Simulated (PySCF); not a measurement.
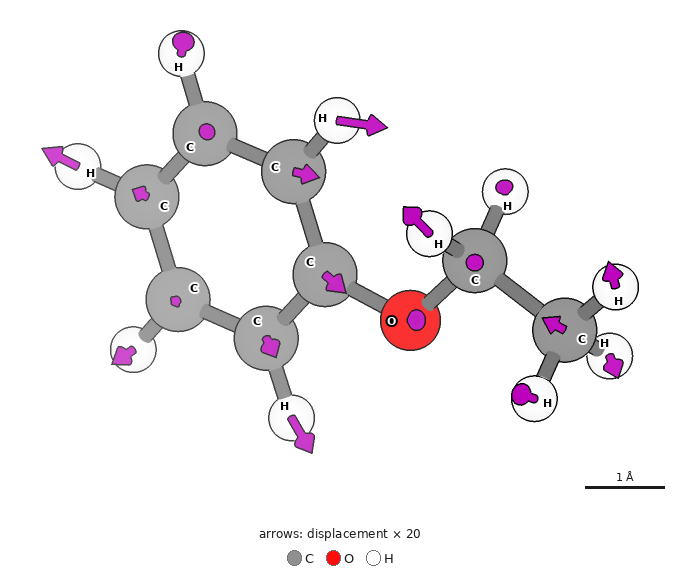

A relaxation of C8H10O. The starting structure is drawn; purple arrows show the displacements, 20 times their true length. The two geometries are superimposed by the best rigid fit.

The picture is a ball-and-stick view, seen at a tilt.

The start comes from GFN2-xTB.

Method: PySCF, PBE0-D3(BJ)/def2-SVP geometry optimisation, gas phase. 

> Atoms of which element are displaced furthest, and by how much?

Hydrogen: up to 0.035 Å, against 0.021 Å for carbon.

> What did the optimiser do to the structure, and how much energy did it gain?

The largest moves after the best rigid fit, 0.035 Å, are those of H atoms. Largest moves by element: H 0.035 Å, C 0.021 Å, O 0.019 Å. Among the contacts that change: C–H 1.086 → 1.100 Å, C–C 1.521 → 1.508 Å, C–O 1.361 → 1.349 Å, C–C 1.382 → 1.391 Å. After 4 geometry steps the energy has fallen by 0.047 eV. The largest force component goes from 0.81 to 0.0075 eV/Å. The forces were under the threshold at step 2 (counted from 0), but the run went on from there. The run took roughly 80 core-seconds on a shared host.
